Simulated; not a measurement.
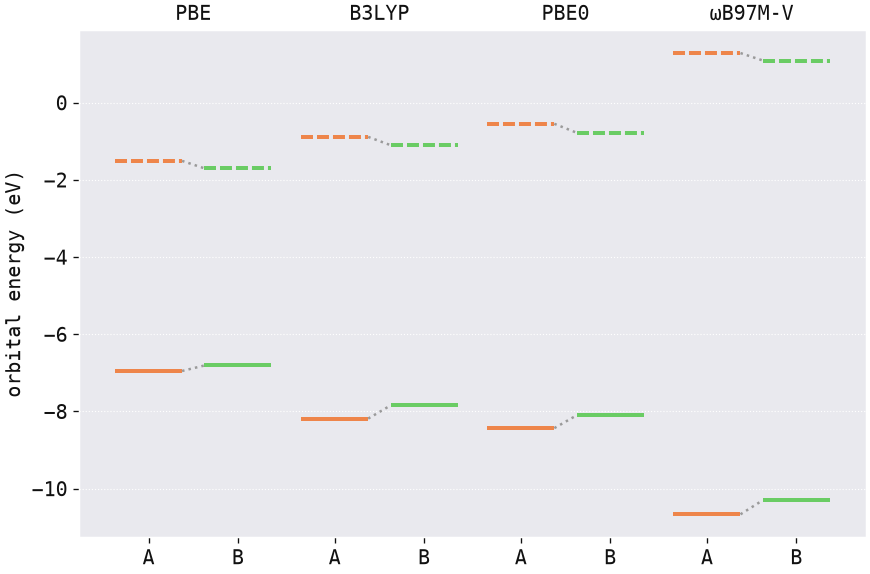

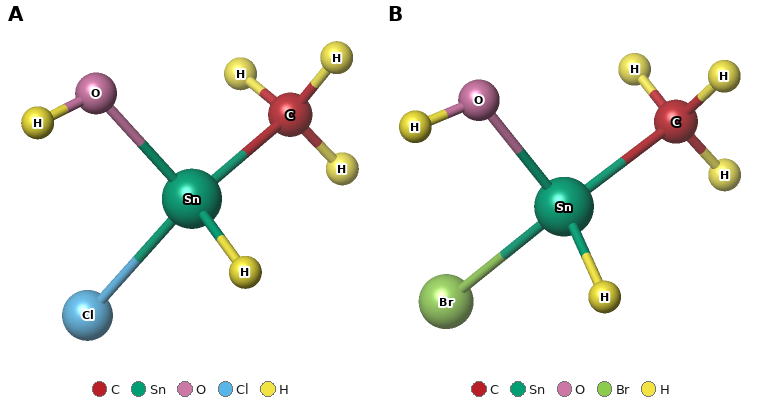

One change: A, CH₅ClOSn (SMILES [CH3][Sn@@H]([OH])[Cl]), becomes B, CH₅BrOSn (SMILES [CH3][Sn@@H]([OH])[Br]). Cl on Sn is replaced by Br. HOMO (solid) and LUMO (dashed) computed in def2-TZVPP at PBE0-D4/def2-TZVP geometries, both minima by their frequencies, gas phase. Empty levels above zero depend strongly on the basis.

> What does the change do to HOMO and LUMO?

PBE: the HOMO rises by 0.14 eV, the LUMO falls by 0.19 eV, and the separation goes from 5.44 to 5.11 eV. B3LYP: the HOMO rises by 0.34 eV, the LUMO falls by 0.21 eV, and the separation goes from 7.30 to 6.75 eV. PBE0: the HOMO rises by 0.33 eV, the LUMO falls by 0.23 eV, and the separation goes from 7.89 to 7.32 eV. ωB97M-V: the HOMO rises by 0.36 eV, the LUMO falls by 0.19 eV, and the separation goes from 11.95 to 11.40 eV.

> Do the functionals agree on the effect?

They agree on the direction for both levels; the HOMO shift lies between 0.14 and 0.36 eV and the LUMO shift between −0.23 and −0.19 eV, while the separations themselves differ by up to 6.5 eV between functionals.

Caveats: core potentials past krypton; spin-orbit coupling is left out, and with Sn it can shift these values.
